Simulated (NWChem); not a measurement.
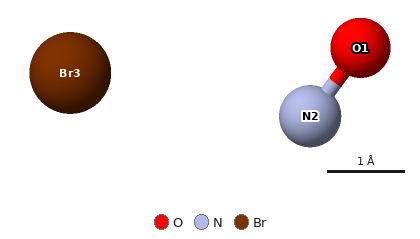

*The structure as given in the input (ball-and-stick view, seen at a tilt; atoms are numbered from 1 in the order of the input). Sticks are drawn by distance; a stretched bond gets none, so the picture shows separate pieces.*

Bond lengths as drawn: N–O 1.13 Å.

Single-point calculation, with input and output: NBrO (part 1 of 4)

System: NBrO (nitrosyl bromide).
Method: B3LYP/6-31G*, RKS (NWChem 7.3.0).

A bond length was changed on purpose from its optimised value.

### Input
```
start input
title "BrNO"
memory 2200 mb
charge 0
geometry units angstroms noautosym nocenter noautoz
   O     1.367741   -1.606704    0.579863
   N     0.381021   -1.596384    0.038403
   Br   -0.896840    1.283280   -0.355590
end
basis "ao basis" spherical bse
   * library 6-31G*
end
dft
   xc b3lyp
   grid xfine
   convergence energy 1e-08
   maxiter 100
   mulliken
end
task dft energy
```

Command:
```bash
nwchem input.nw > input.out
```

### What the program printed
```
Northwest Computational Chemistry Package (NWChem) 7.3.0
             --------------------------------------------------------

           Job information
           ---------------

    nwchem branch   = 7.3.0
    use scalapack   = T
    input           = input.nw
    prefix          = input.
    data base       = ./input.db
    status          = startup
    nproc           =        1

           Memory information
           ------------------

    heap     =     72089600 doubles =      550.0 Mbytes
    stack    =     72089597 doubles =      550.0 Mbytes
    global   =    144179200 doubles =     1100.0 Mbytes (distinct from heap & stack)
    total    =    288358397 doubles =     2200.0 Mbytes
    verify   = yes
    hardfail = no

           Directory information
           ---------------------

  0 permanent = .
  0 scratch   = .

                                NWChem Input Module
                                -------------------

                                       BrNO
                                       ----

 Scaling coordinates for geometry "geometry" by  1.889725989
 (inverse scale =  0.529177249)

                             Geometry "geometry" -> ""
                             -------------------------

 Output coordinates in angstroms (scale by  1.889725989 to convert to a.u.)

  No.       Tag          Charge          X              Y              Z
 ---- ---------------- ---------- -------------- -------------- --------------
    1 O                    8.0000     1.36774100    -1.60670400     0.57986300
    2 N                    7.0000     0.38102100    -1.59638400     0.03840300
    3 Br                  35.0000    -0.89684000     1.28328000    -0.35559000

      Atomic Mass
      -----------

      O                 15.994910
      N                 14.003070
      Br                79.916500

 Effective nuclear repulsion energy (a.u.)     106.2688671738

            Nuclear Dipole moment (a.u.)
            ----------------------------
        X                 Y               Z
 ---------------- ---------------- ----------------
   -33.5999422379    39.4697240660   -14.2446127725

            XYZ format geometry
            -------------------
     3
 geometry
 O                     1.36774100    -1.60670400     0.57986300
 N                     0.38102100    -1.59638400     0.03840300
 Br                   -0.89684000     1.28328000    -0.35559000

 ==============================================================================
                                internuclear distances
 ------------------------------------------------------------------------------
       center one      |      center two      | atomic units |  angstroms
 ------------------------------------------------------------------------------
    2 N                |   1 O                |     2.12701  |     1.12557
 ------------------------------------------------------------------------------
                         number of included internuclear distances:          1
 ==============================================================================

 Summary of "ao basis" -> "" (spherical)
 ------------------------------------------------------------------------------
       Tag                 Description            Shells   Functions and Types
 ---------------- ------------------------------  ------  ---------------------
 *                           6-31G*                   on all atoms

                                 NWChem DFT Module
                                 -----------------

                                       BrNO

                      Basis "ao basis" -> "ao basis" (spherical)
                      -----
  [basis functions not shown]

 Summary of "ao basis" -> "ao basis" (spherical)
 ------------------------------------------------------------------------------
       Tag                 Description            Shells   Functions and Types
 ---------------- ------------------------------  ------  ---------------------
 O                           6-31G*                  6       14   3s2p1d
 N                           6-31G*                  6       14   3s2p1d
 Br                          6-31G*                 12       32   5s4p3d

 Summary of "ao basis" -> "ao basis" (spherical)
 ------------------------------------------------------------------------------
       Tag                 Description            Shells   Functions and Types
 ---------------- ------------------------------  ------  ---------------------
 O                           6-31G*                  6       14   3s2p1d
 N                           6-31G*                  6       14   3s2p1d
 Br                          6-31G*                 12       32   5s4p3d

  Caching 1-el integrals
  itol2e modified to match energy
  convergence criterion.
  tol_rho modified to match energy
  convergence criterion.

            General Information
            -------------------
          SCF calculation type: DFT
          Wavefunction type:  closed shell.
          No. of atoms     :     3
          No. of electrons :    50
           Alpha electrons :    25
            Beta electrons :    25
          Charge           :     0
          Spin multiplicity:     1
          Use of symmetry is: off; symmetry adaption is: off
          Maximum number of iterations: 100
          AO basis - number of functions:    60
                     number of shells:    24
          Convergence on energy requested:  1.00D-08
          Convergence on density requested:  1.00D-05
          Convergence on gradient requested:  5.00D-04

              XC Information
              --------------
                         B3LYP Method XC Potential
                     Hartree-Fock (Exact) Exchange  0.200
                        Slater Exchange Functional  0.800 local
                    Becke 1988 Exchange Functional  0.720 non-local
              Lee-Yang-Parr Correlation Functional  0.810
                  VWN I RPA Correlation Functional  0.190 local

             Grid Information
             ----------------
          Grid used for XC integration:  xfine
          Radial quadrature: Mura-Knowles
          Angular quadrature: Lebedev.
          Tag              B.-S. Rad. Rad. Pts. Rad. Cut. Ang. Pts.
          ---              ---------- --------- --------- ---------
          O                   0.60      100          11.0      1454
          N                   0.65      100          10.0      1454
          Br                  1.15      160           9.0      1454
          Grid pruning is: on
          Number of quadrature shells:   360
          Spatial weights used:  Erf1

          Convergence Information
          -----------------------
          Convergence aids based upon iterative change in
          total energy or number of iterations.
          Levelshifting, if invoked, occurs when the
          HOMO/LUMO gap drops below (HL_TOL):  1.00D-02
          DIIS, if invoked, will attempt to extrapolate
          using up to (NFOCK): 10 stored Fock matrices.

                    Damping( 0%)  Levelshifting(0.5)       DIIS
                  --------------- ------------------- ---------------
          dE  on:    start            ASAP                start
          dE off:    2 iters        100 iters           100 iters

      Screening Tolerance Information
      -------------------------------
          Density screening/tol_rho:  1.00D-11
          AO Gaussian exp screening on grid/accAOfunc:  18
          CD Gaussian exp screening on grid/accCDfunc:  20
          XC Gaussian exp screening on grid/accXCfunc:  20
          Schwarz screening/accCoul:  1.00D-09

      Superposition of Atomic Density Guess
      -------------------------------------

 Sum of atomic energies:       -2701.13536896

      Non-variational initial energy
      ------------------------------

 Total energy =   -2701.363657
 1-e energy   =   -3969.667471
 2-e energy   =    1162.034947
 HOMO         =      -0.381454
 LUMO         =      -0.051736

   Time after variat. SCF:      0.4

     ---------------------------------------------
      Total Density - Mulliken Population Analysis
     ---------------------------------------------

    Atom       Charge   Shell Charges
 -----------   ------   -------------------------------------------------------
    1 O    8     7.96   2.00  0.95  2.60  0.90  1.48  0.03
    2 N    7     6.05   2.00  0.89  1.51  0.91  0.69  0.06
    3 Br  35    35.99   2.00  2.00  6.00  2.00  5.99  1.60  4.19  0.40  1.80  6.97  2.93  0.10
   Time prior to 1st pass:      0.4

 Grid_pts file          = ./input.gridpts.0
 Record size in doubles =  12289        No. of grid_pts per rec  =   3070
 Max. records in memory =    189        Max. recs in file   = *********

 Grid integrated density:      49.999989569964
 Requested integration accuracy:   0.10E-07

           Memory utilization after 1st SCF pass:
           Heap Space remaining (MW):       36.21            36208952
          Stack Space remaining (MW):       72.09            72089156

   convergence    iter        energy       DeltaE   RMS-Dens  Diis-err    time
 ---------------- ----- ----------------- --------- --------- ---------  ------
 d= 0,ls=0.0,diis     1  -2703.4841034975 -2.81D+03  6.39D-02  1.30D+00     1.6
 Grid integrated density:      49.999989185843
 Requested integration accuracy:   0.10E-07
 d= 0,ls=0.0,diis     2  -2698.9340656245  4.55D+00  6.33D-02  1.66D+01     2.6
 Grid integrated density:      49.999989277879
 Requested integration accuracy:   0.10E-07
 d= 0,ls=0.0,diis     3  -2703.5778476590 -4.64D+00  3.86D-02  6.13D-01     3.6
 Grid integrated density:      49.999989297383
 Requested integration accuracy:   0.10E-07
 d= 0,ls=0.5,diis     4  -2703.1527268748  4.25D-01  2.27D-03  3.96D+00     4.2
 Grid integrated density:      49.999989306379
 Requested integration accuracy:   0.10E-07
 d= 0,ls=0.5,diis     5  -2703.2710437815 -1.18D-01  5.86D-03  3.04D+00     4.8
 Grid integrated density:      49.999989289928
 Requested integration accuracy:   0.10E-07
 d= 0,ls=0.5,diis     6  -2703.5052574537 -2.34D-01  3.83D-03  1.35D+00     5.4
 Grid integrated density:      49.999989290518
 Requested integration accuracy:   0.10E-07
 d= 0,ls=0.5,diis     7  -2703.6098162165 -1.05D-01  2.74D-03  6.14D-01     6.6
 Grid integrated density:      49.999989298157
 Requested integration accuracy:   0.10E-07
  Resetting Diis
 d= 0,ls=0.5,diis     8  -2703.6595845964 -4.98D-02  2.21D-03  3.06D-01     7.7
 d= 0,ls=0.5,diis     9  -2703.6878677906 -2.83D-02  8.52D-03  1.48D-01     8.8
 d= 0,ls=0.5,diis    10  -2703.7062621366 -1.84D-02  2.61D-03  1.17D-01    10.0
 d= 0,ls=0.5,diis    11  -2703.7113864176 -5.12D-03  1.63D-03  5.16D-02    11.1
 d= 0,ls=0.5,diis    12  -2703.7158304133 -4.44D-03  1.06D-03  2.31D-02    12.2
 d= 0,ls=0.5,diis    13  -2703.7184825622 -2.65D-03  6.76D-04  8.42D-03    13.4
 d= 0,ls=0.5,diis    14  -2703.7196845659 -1.20D-03  5.15D-04  3.89D-03    14.5
 d= 0,ls=0.5,diis    15  -2703.7202672997 -5.83D-04  5.30D-04  2.56D-03    15.6
 d= 0,ls=0.5,diis    16  -2703.7206573366 -3.90D-04  4.91D-04  2.14D-03    16.7
 d= 0,ls=0.5,diis    17  -2703.7210056290 -3.48D-04  9.39D-04  1.63D-03    17.8
 d= 0,ls=0.5,diis    18  -2703.7213994799 -3.94D-04  8.13D-04  1.95D-03    18.9
 d= 0,ls=0.5,diis    19  -2703.7217613925 -3.62D-04  4.82D-04  1.74D-03    20.0
 d= 0,ls=0.5,diis    20  -2703.7220627248 -3.01D-04  6.24D-04  8.66D-04    20.9
 d= 0,ls=0.5,diis    21  -2703.7223361702 -2.73D-04  5.76D-04  5.43D-04    21.8
 d= 0,ls=0.5,diis    22  -2703.7225494185 -2.13D-04  4.75D-04  3.25D-04    22.7
 d= 0,ls=0.5,diis    23  -2703.7227015171 -1.52D-04  2.56D-04  1.76D-04    23.6
 d= 0,ls=0.5,diis    24  -2703.7227737693 -7.23D-05  3.39D-04  9.17D-05    24.5
 d= 0,ls=0.5,diis    25  -2703.7228563309 -8.26D-05  3.57D-04  8.10D-05    25.4
 d= 0,ls=0.5,diis    26  -2703.7229356635 -7.93D-05  3.48D-04  7.39D-05    26.3
 d= 0,ls=0.5,diis    27  -2703.7230054057 -6.97D-05  2.90D-04  7.12D-05    27.2
 d= 0,ls=0.5,diis    28  -2703.7230606263 -5.52D-05  3.22D-04  5.57D-05    28.1
 d= 0,ls=0.5,diis    29  -2703.7231143514 -5.37D-05  2.74D-04  5.97D-05    29.0
 d= 0,ls=0.5,diis    30  -2703.7231576508 -4.33D-05  2.69D-04  4.78D-05    30.0
 d= 0,ls=0.5,diis    31  -2703.7231957690 -3.81D-05  2.59D-04  4.37D-05    31.1
 d= 0,ls=0.5,diis    32  -2703.7232287852 -3.30D-05  2.32D-04  3.99D-05    31.9
 d= 0,ls=0.5,diis    33  -2703.7232558066 -2.70D-05  2.05D-04  3.26D-05    32.5
 d= 0,ls=0.5,diis    34  -2703.7232772750 -2.15D-05  1.81D-04  2.69D-05    33.2
 d= 0,ls=0.5,diis    35  -2703.7232943618 -1.71D-05  1.53D-04  2.26D-05    33.9
 d= 0,ls=0.5,diis    36  -2703.7233081457 -1.38D-05  1.46D-04  1.61D-05    34.5
 d= 0,ls=0.5,diis    37  -2703.7233196283 -1.15D-05  1.35D-04  1.40D-05    35.4
 d= 0,ls=0.5,diis    38  -2703.7233293756 -9.75D-06  1.23D-04  1.18D-05    36.6
 d= 0,ls=0.5,diis    39  -2703.7233374081 -8.03D-06  1.19D-04  9.49D-06    37.7
 d= 0,ls=0.5,diis    40  -2703.7233440183 -6.61D-06  1.04D-04  9.17D-06    38.8
 d= 0,ls=0.5,diis    41  -2703.7233494127 -5.39D-06  1.01D-04  7.57D-06    39.8
 d= 0,ls=0.5,diis    42  -2703.7233539000 -4.49D-06  8.72D-05  7.37D-06    40.5
 d= 0,ls=0.5,diis    43  -2703.7233575255 -3.63D-06  7.64D-05  6.10D-06    41.2
 d= 0,ls=0.5,diis    44  -2703.7233604171 -2.89D-06  6.94D-05  4.86D-06    41.8
 d= 0,ls=0.5,diis    45  -2703.7233627768 -2.36D-06  6.11D-05  3.95D-06    42.6
 d= 0,ls=0.5,diis    46  -2703.7233646432 -1.87D-06  5.29D-05  3.10D-06    43.5
 d= 0,ls=0.5,diis    47  -2703.7233660313 -1.39D-06  4.54D-05  2.68D-06    44.2
 d= 0,ls=0.5,diis    48  -2703.7233671049 -1.07D-06  4.08D-05  2.33D-06    44.9
 d= 0,ls=0.5,diis    49  -2703.7233679680 -8.63D-07  3.65D-05  2.09D-06    45.9
 d= 0,ls=0.5,diis    50  -2703.7233686858 -7.18D-07  3.72D-05  1.78D-06    46.6
 d= 0,ls=0.5,diis    51  -2703.7233693471 -6.61D-07  3.05D-05  1.55D-06    47.3
 d= 0,ls=0.5,diis    52  -2703.7233698273 -4.80D-07  2.75D-05  1.31D-06    47.9
 d= 0,ls=0.5,diis    53  -2703.7233702298 -4.03D-07  2.42D-05  1.05D-06    48.6
 d= 0,ls=0.5,diis    54  -2703.7233705505 -3.21D-07  2.17D-05  8.46D-07    49.3
 d= 0,ls=0.5,diis    55  -2703.7233708050 -2.54D-07  1.89D-05  6.98D-07    49.9
 d= 0,ls=0.5,diis    56  -2703.7233709920 -1.87D-07  1.68D-05  6.32D-07    50.6
 d= 0,ls=0.5,diis    57  -2703.7233711449 -1.53D-07  1.51D-05  5.59D-07    51.6
 d= 0,ls=0.5,diis    58  -2703.7233712693 -1.24D-07  1.39D-05  4.93D-07    52.5
 d= 0,ls=0.5,diis    59  -2703.7233713753 -1.06D-07  1.27D-05  4.26D-07    53.2
 d= 0,ls=0.5,diis    60  -2703.7233714646 -8.93D-08  1.10D-05  3.53D-07    53.9
 d= 0,ls=0.5,diis    61  -2703.7233715329 -6.83D-08  9.85D-06  3.03D-07    54.5
 d= 0,ls=0.5,diis    62  -2703.7233715890 -5.61D-08  8.73D-06  2.56D-07    55.2
 d= 0,ls=0.5,diis    63  -2703.7233716344 -4.55D-08  7.53D-06  2.15D-07    55.9
 d= 0,ls=0.5,diis    64  -2703.7233716702 -3.58D-08  6.90D-06  1.79D-07    56.5
 d= 0,ls=0.5,diis    65  -2703.7233716999 -2.97D-08  6.14D-06  1.49D-07    57.2
 d= 0,ls=0.5,diis    66  -2703.7233717237 -2.38D-08  5.47D-06  1.25D-07    57.9
 d= 0,ls=0.5,diis    67  -2703.7233717421 -1.84D-08  4.95D-06  1.09D-07    58.5
 d= 0,ls=0.5,diis    68  -2703.7233717570 -1.50D-08  4.62D-06  9.47D-08    59.2
 d= 0,ls=0.5,diis    69  -2703.7233717694 -1.24D-08  4.24D-06  8.31D-08    59.9
 d= 0,ls=0.5,diis    70  -2703.7233717798 -1.04D-08  4.04D-06  7.20D-08    60.6
```

Run time: the NWChem run behind this (3 atoms in its input) took 63 s of wall time on one thread of Intel Xeon 6975P-C (Granite Rapids). The host was shared with other jobs.
